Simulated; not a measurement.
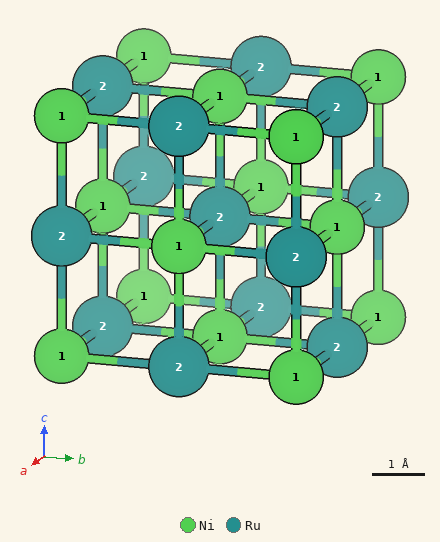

The structure (ball-and-stick view of the cell 4 times as large as that of the calculation, set on its symmetry axes, seen slightly off an axis; atoms are numbered from 1 in the order of the input).

NiRu: band-structure calculation

- system: NiRu (2 atoms in the cell)
- method: DFT PBE, scalar-relativistic, plane waves, PAW, no spin polarisation

The structure was made by a generator, so it may or may not be a known phase. Figures and captions count atoms from 1; the log counts them from 0 in places.

### The input
```yaml
crystal:
  lattice:
    - [0.0, 2.4151073633, 2.4151073633]
    - [2.4151073633, 0.0, 2.4151073633]
    - [2.4151073633, 2.4151073633, 0.0]
  atoms:
    - { symbol: Ni, position: [0.0, 0.0, 0.0] }
    - { symbol: Ru, position: [0.5, 0.5, 0.5] }
basis:
  ecutwfc: 420
kpoints:
  mp_grid: { grid: [20, 20, 20] }
  band_path:
    path:
      - [[0.0, 0.0, 0.0], [0.5, 0.0, 0.5], [0.625, 0.25, 0.625]]
      - [[0.375, 0.375, 0.75], [0.0, 0.0, 0.0], [0.5, 0.5, 0.5], [0.5, 0.25, 0.75], [0.5, 0.0, 0.5]]
    npoints: 14
hamiltonian:
  xc: pbe
scf:
  occupations: { method: gaussian, width: 0.1 }
  n_extra_bands: 6
output:
  forces: true
  stress: true
  eigenvalues: true
  populations: true
  dos: { projected: true, de: 0.02, nscf_kmesh: { grid: [24, 24, 24] } }
  bader: true
  write_density: true
  write_potential: true
  elf: true
  volumetric_format: npy
```

Run on 1 thread of Arm Neoverse V1, 24 GiB of memory available, shared host.

Launched with:
```bash
dft run input.yaml --threads 1 --pin off --max-ram 2560MiB --backend cpu --events-out ev --progress --plain --runs-dir out
```

### Log
```
scf.n_extra_bands = 6 over 17 filled bands (N_el = 34.0): the run solves 23 bands
Engine: dft, aarch64-unknown-linux-gnu
Pseudopotentials: kind: paw
Pseudopotential: Ni, paw, valence charge 18, recommended cutoff 420 eV (normal), Ni.paw
Pseudopotential: Ru, paw, valence charge 16, recommended cutoff 420 eV (normal), Ru.paw
Functional definition: PBE
  parameter kappa = 0.804
  parameter beta = 0.06672455060314922
  exchange = pbe_x(kappa = kappa, mu = beta*pi^2/3)
  correlation = pbe_c(beta = beta)
Crystal: 2 atoms, lattice volume = 28.173 Å³
Basis set: ecut = 420 eV, 537 PW (Γ), exchange–correlation on 48×48×48 points (8 copies of the dense FFT grid, shifted against one another)
Bands: 23, of which v1, the nominal top of the filled ones, is band 17 counted from 1 (16 counted from 0)
Symmetry: 48 space group operations
Space group: Fm-3m (ITA 225), of the structure as read, at distance tolerance 3.0e-5 Å
k-points: 256 of 8000
Non-local potential: Ni, projectors of the file, l = 0: 3, l = 1: 2, l = 2: 3, l = 3: 1
Non-local potential: Ru, projectors of the file, l = 0: 3, l = 1: 2, l = 2: 2, l = 3: 1
PAW form: soft (Blöchl's): semilocal exchange-correlation on the pseudo side does not see the compensation charge
PAW one-centre angular grid: Ni, 590 points (default); XC on 64 Gauss nodes
PAW one-centre angular grid: Ru, 590 points (default); XC on 64 Gauss nodes
Initial density: superposition of atomic densities (neutral atoms: chi_scale 0, normalization atom), corrected by the library's trained network
Initial wavefunctions: pseudopotential atomic-orbital guess
Functional: x = pbe(κ = 0.804, μ = 0.2195149727645171), c = pbe(β = 0.06672455060314922)
SCF iter   1: F=—  HF=-11716.287844 eV  |F-HF|=—  |Δ(HF+E_count)|=         —  Δρ=2.73e-2  dr2=1.84e-1  ethr=1.77e-3  ⟨swp⟩=5.0  Hψ=23277  notcnv=0
preconditioner: auto → Kerker (q_TF=auto, 2.815 Å⁻¹)  [metal: Δε(μ)=0.003 eV  Ē_g=8.786 eV  σ=0.100 eV  W_gap=0.02  n_scr=14 (ndim 8)  ℏωp=29.7 eV  f_vac=0.000  D(μ)=5.32/eV (n_scr^D=112)]
SCF iter   2: F=—  HF=-11716.280607 eV  |F-HF|=—  |Δ(HF+E_count)|=   7.24e-3  Δρ=1.10e-2  dr2=3.40e-2  ethr=5.42e-4  ⟨swp⟩=1.4  Hψ=8139  notcnv=0
SCF iter   3: F=—  HF=-11716.278787 eV  |F-HF|=—  |Δ(HF+E_count)|=   1.82e-3  Δρ=1.24e-3  dr2=5.25e-4  ethr=9.99e-5  ⟨swp⟩=1.0  Hψ=5654  notcnv=0
SCF iter   4: F=—  HF=-11716.278808 eV  |F-HF|=—  |Δ(HF+E_count)|=   2.12e-5  Δρ=4.47e-4  dr2=2.59e-5  ethr=1.54e-6  ⟨swp⟩=1.7  Hψ=6067  notcnv=0
SCF iter   5: F=—  HF=-11716.278810 eV  |F-HF|=—  |Δ(HF+E_count)|=   2.04e-6  Δρ=9.92e-5  dr2=2.57e-6  ethr=7.60e-8  ⟨swp⟩=2.3  Hψ=9392  notcnv=0
SCF iter   6: F=—  HF=-11716.278810 eV  |F-HF|=—  |Δ(HF+E_count)|=   1.88e-7  Δρ=3.26e-5  dr2=3.13e-7  ethr=7.57e-9  ⟨swp⟩=2.6  Hψ=8578  notcnv=0
SCF iter   7: F=-11716.278810 eV  HF=-11716.278810 eV  |F-HF|=2.54e-9  |Δ(HF+E_count)|=   1.10e-8  Δρ=5.84e-6  dr2=8.15e-9  ethr=2.94e-10  ⟨swp⟩=10.6  Hψ=38685  notcnv=0
SCF 1 converged in 7 iterations: F = -11716.278810 eV  dr2 = 8.15e-9
  greatest PAW one-centre occupation: 1.000 electrons in one spin orbital (limit 2), on the Ni atom at site 0 (counted from 0), in its partial waves of l = 1
NSCF: frozen V_eff on 86 k-points
NSCF: frozen V_eff on 413 k-points
SCF converged after 7 iterations
Free energy (F): -11716.278810 eV
Harris-Foulkes:  -11716.278810 eV  (|F-HF|=2.54e-9)
Internal energy: -11716.249440 eV  (E = F + TS)
E sigma→0 (E₀):  -11716.264125 eV
Entropy (-TS):   -0.029370 eV (-14.685 meV/atom)
Fermi energy:    17.644818 eV
--- Per-component energies (eV) ---
  E_band       = -433.077130
  E_kinetic    = 795.989195
  E_local      = -5342.000284  (includes V_loc(G=0)·N_el)
  E_nonlocal   = 980.743439
  E_hartree    = 2112.653350
  E_xc         = -273.577828
  E_vxc        = -346.142005  (∫ρ·V_xc dr)
  E_paw        = -5090.660233  (= ΣΔE_a)
  E_vpaw       = -746.972899  (= ΣTr[D̂ρ^β])
  E_aug_tail   = 0.000347  (compensation charges beyond the density's cutoff)
  E_ewald      = -4899.397427
  E_smearing   = -0.029370  (= −TS)
  E_closure    = -0.000000  (closes the sum)
  Σ components = -11716.278810   (vs F -11716.278810, Δ=0.00e0)
--- Forces (eV/Å), atoms counted from 1 ---
  atom   1  Ni    -0.00000000    -0.00000000     0.00000000
  atom   2  Ru     0.00000000    -0.00000000     0.00000000
  max |Σ_I F_I| component: 6.59e-29 eV/Å
--- Stress (GPa, compression-positive) ---
        0.010606      -0.000000      -0.000000
        0.000000       0.010606      -0.000000
       -0.000000       0.000000       0.010606
  P = ⅓ Tr σ = 0.0106 GPa (0.106 kbar)
--- Band table (eV; the first three rows and the last of 256) ---
  k-point 0: bands = ["-85.8139", "-54.7389", "-46.2113", "-46.2113", "-46.2113", "-24.7132", "-24.7132", "-24.7132", "10.1588", "13.4048", "13.4048", "13.8498", "13.8498", "13.8498", "18.1210", "18.1210", "18.1210", "19.4414", "19.4414", "28.8916", "28.9257", "28.9257", "28.9257"]
  k-point 1: bands = ["-85.8139", "-54.7388", "-46.2114", "-46.2114", "-46.2114", "-24.7154", "-24.7137", "-24.7137", "10.2167", "13.4280", "13.4280", "13.8484", "13.8777", "13.8777", "18.0888", "18.1037", "18.1037", "19.3735", "19.3735", "28.6586", "28.9654", "29.0071", "29.0071"]
  k-point 2: bands = ["-85.8138", "-54.7385", "-46.2114", "-46.2114", "-46.2114", "-24.7218", "-24.7151", "-24.7151", "10.3884", "13.4969", "13.4969", "13.8455", "13.9608", "13.9608", "17.9955", "18.0500", "18.0500", "19.1809", "19.1809", "27.9375", "29.1678", "29.2373", "29.2373"]
  k-point 255: bands = ["-85.8135", "-54.7312", "-46.2151", "-46.2151", "-46.2115", "-24.7672", "-24.7672", "-24.7527", "13.5550", "13.8758", "13.8758", "14.4968", "15.7439", "16.0831", "16.1756", "17.3272", "17.3272", "17.6410", "20.9611", "20.9611", "22.9370", "24.0224", "34.0203"]
--- Löwdin populations: 2 sites ---
  site symbol       q [e]
     0     Ni     17.5799
     1     Ru     16.1803
  spilling = 0.007052 (of n_electrons = 34.000000)
--- Bader charges: 2 sites ---
  site symbol  charge [e]  shift [e]
     0     Ni     -0.0603     0.0040
     1     Ru      0.0603     0.0040
  estimated error of the sums over rays = 5.2e-4 e
```

### File bader_charges.tsv
```
# site	symbol	x_ang	y_ang	z_ang	partial_charge_e	electrons	volume_ang3	relative_density_drop	shared_charge_e	partial_wave_shift_e
# quadrature_error_electrons = 5.2e-4
0	Ni	0.0000	0.0000	0.0000	-0.06030	28.06030	11.87	-	-0.06030	0.00404
1	Ru	2.4151	2.4151	2.4151	0.06029	43.93971	16.30	-	0.06029	0.00404
```

### File populations.tsv
```
# site	symbol	l	j	q
# orbitals = lowdin
# n_electrons = 34.000000
# spilling = 0.007052
0	Ni	0_3S	-	1.991232
0	Ni	0_4S	-	0.874643
0	Ni	1_3P	-	5.995672
0	Ni	2_3D	-	8.718334
1	Ru	0_4S	-	1.972529
1	Ru	0_5S	-	0.795805
1	Ru	1_4P	-	5.992935
1	Ru	2_4D	-	7.419072
```

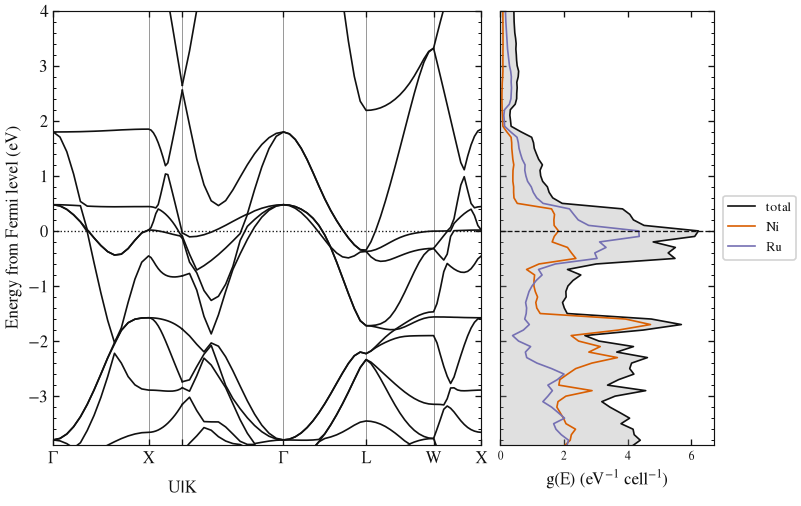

Band structure along Γ–X–U|K–Γ–L–W–X and density of states (projected on Löwdin-orthogonalised atomic shells), with energies from the Fermi level. Bands cross the Fermi level: a metal at this level of theory.

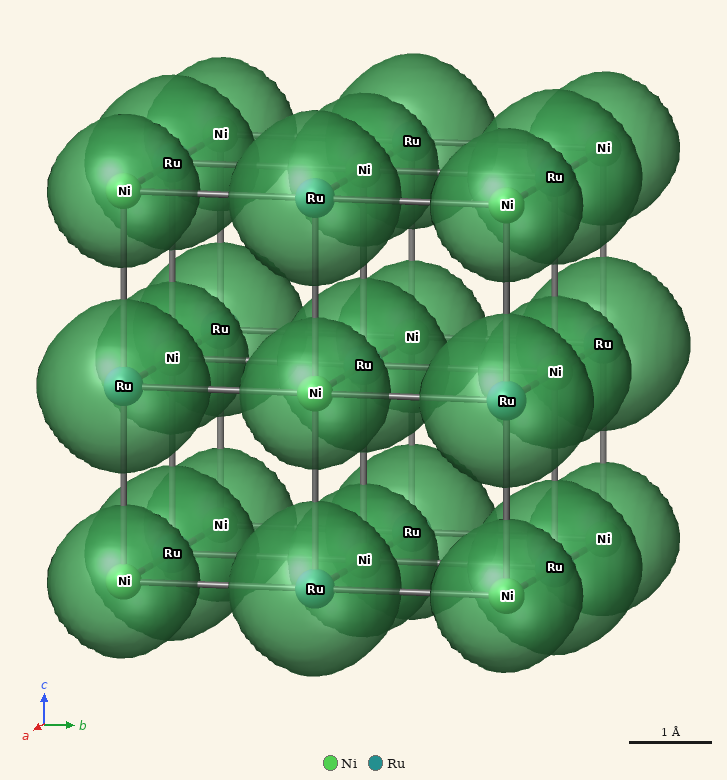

Isosurface of the valence charge density (pseudo) at 0.6 e/Å³ (green), seen slightly off an axis. Sticks mark near contacts. The outline is the cell set on symmetry axes. At this value the density breaks into separate islands; it holds about 85 % of the electrons treated as valence (semicore included). It is pinched off along the Ni–Ru (2.42 Å) contacts. On the grid the lowest density along these lines, outside the cores, is 0.46 e/Å³ (Ni–Ru, 2.42 Å). The fields are those of the smooth PAW valence density.

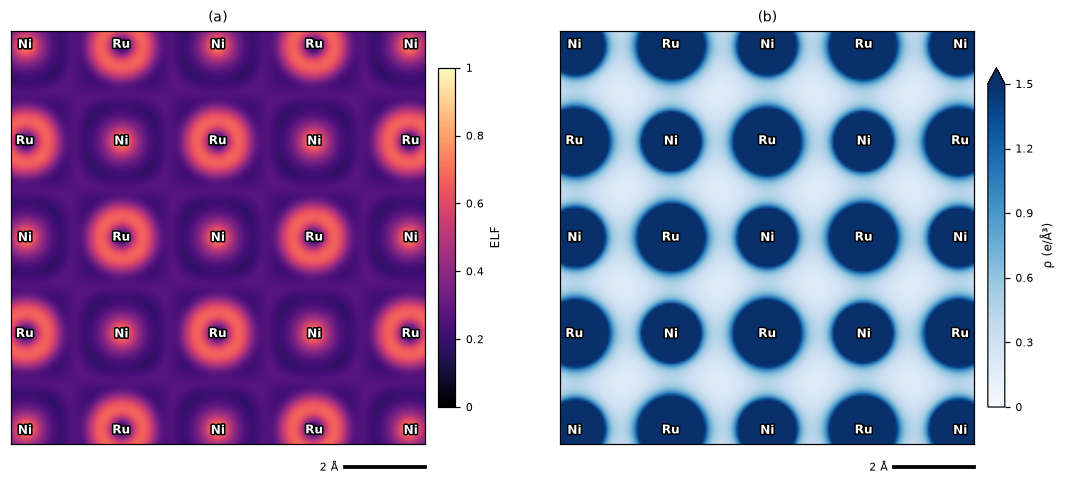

(a) ELF; (b) valence charge density (pseudo) on the (010) plane of the conventional cell. Ni–Ru (2.42 Å): ρ at the midpoint is about 0.47 e/Å³; the ELF is about 0.25 at the midpoint; no shared electron pair. Away from the nuclei the density in this plane falls to 0.18 e/Å³ at its lowest. The strong features right at Ni and Ru lie inside the PAW spheres (semicore, d or f shells) and say nothing about bonding.

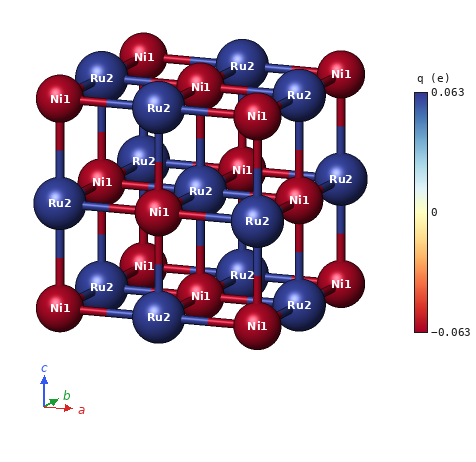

Bader charges, as the colour of each atom (ball-and-stick view of the cell 4 times as large as that of the calculation, set on its symmetry axes, seen slightly off an axis; atoms are numbered from 1 in the order of the input). By element: Ni −0.06 and Ru +0.06 e.

### Summary

| quantity | value |
| --- | --- |
| outcome | converged |
| space group (tolerance 0.01 Å) | Fm-3m (225) |
| electrons treated | 34 |
| free energy | −11716.2788 eV |
| Fermi energy | 17.645 eV |
| gap on the k-point mesh | none (metallic) |
| pressure | 0.01 GPa |
| largest force (length of the vector) | under 0.001 eV/Å |
| wall time | 37 s |
| peak memory | 0.44 GiB |

### Notes

The run has no spin polarisation, so a magnetic state may lie lower.
